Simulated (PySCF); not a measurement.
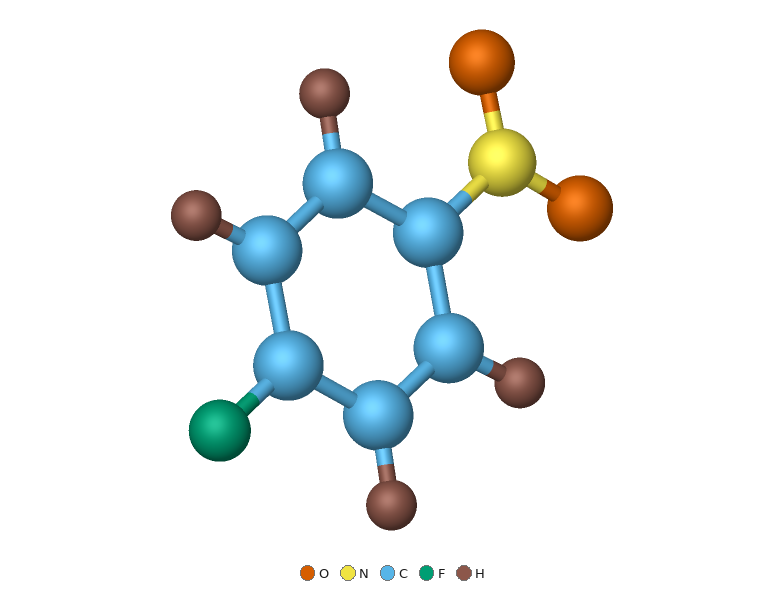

Source: calculation with PySCF.

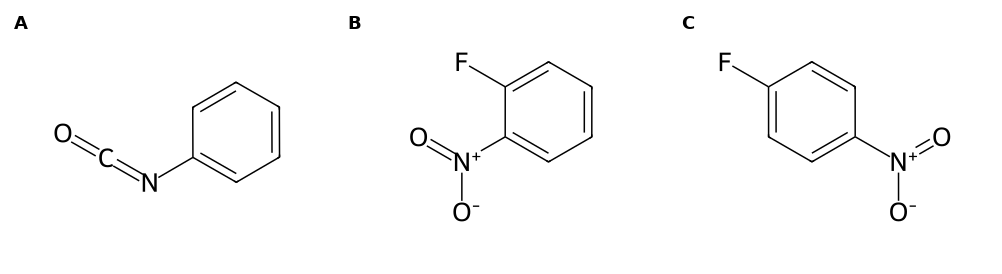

Which structural formula matches the 3D model?

C, `O=[N+]([O-])c1ccc(F)cc1`.

Cost: 3 timed runs behind this (inputs of 14 atoms) took 48 to 68 s of wall time each, on one thread (processor not recorded).
